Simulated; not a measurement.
System: 1 ML Cr on Rh(001), 2 substrate layers, relaxed.

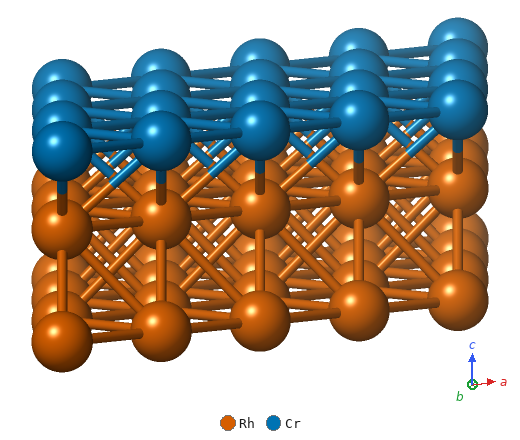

The structure (rhodium orange, chromium blue). 2×3×1 cells are drawn. Some periodic images of atoms are drawn too.

The cell holds 6 atoms: 4 Rh and 2 Cr. Its edges and angles: a = 5.368 Å, b = 3.796 Å, c = 17.707 Å, α = 90.0°, β = 90.0°, γ = 45.0°. Relaxed from a cell built as: pseudomorphic film on a typed substrate lattice, hard-sphere layer spacings, unrelaxed, 14 A of vacuum. Vacuum lies along c.

```
Rh Cr
1.0
     5.36793    0.00000    0.00000
     2.68397    2.68397    0.00000
     0.00000    0.00000   17.70698
Rh Cr
4 2
Direct
  0.00000 0.00000 0.39468
  0.50000 0.00000 0.39468
  0.00000 0.50000 0.50570
  0.50000 0.50000 0.50570
  0.00000 0.00000 0.60212
  0.50000 0.00000 0.60212
```

Method: PBE; plane-wave spin-polarised DFT, collinear, PAW, self-consistent single point; PAW set soft_1. Settings: cutoff 420 eV, 6×12×1 k-mesh, Fermi-Dirac occupations, smearing width 0.1 eV, search for lower states off, initial order antiferro q=(1/2,1/2,0) +-, supercell matrix ([2, 0, 0], [1, 1, 0], [0, 0, 1]), start orbitals atoms, PAW set soft 1, starting moments 0 0 0 0 2.5 -2.5 μB. Functional: PBE. The program's own search for lower states was off in the run that this rests on.

What does the calculation give for the site moment?

Opposed moments of equal size cancel, so the cell has no net moment. Symmetry leaves 3 kinds of site among the 6 atoms, and equivalent atoms carry values of equal size. Of the site moment by atom, the largest in size is 2.73 μB, on Cr5.

Site moment by atom:

```
atom  site moment (μB)
 Rh1             -0.06
 Rh2              0.06
 Rh3              0.00
 Rh4              0.00
 Cr5              2.73
 Cr6             -2.73
```

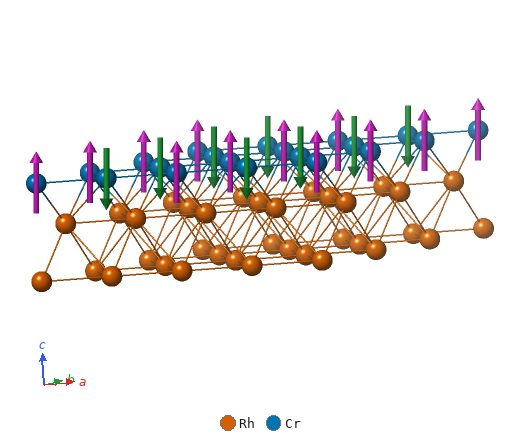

Site moment as arrows, the longest 2.73 μB. Up and down stand for the sign. Arrows give size and sign along the axis of quantisation, drawn up and down the page. The two directions have two colours. 2×3×1 cells are drawn.

[Logs and program files are shortened in this print: banners, set-up blocks, solver, clock and traceback lines can be left out without a mark of their own.]

Measured cost: 14 s on 4 threads of Arm Neoverse V1, shared host (SCF, PBE, spin-polarised, CrRh2, 6 atoms, k-mesh 6×12×1, cutoff 420 eV).

[Logs are printed without paths, hosts, clocks, repeated set-up lines and the standing remarks that a program may print on its own settings, such as how far it seeks lower states.]

[Hosts, paths, dates, database ids (printed as entryN), source tags and the programs' standing remarks are cut or masked in the printed files.]

[Where a cell is said to come from a database of computed structures, the database is the Materials Project.]
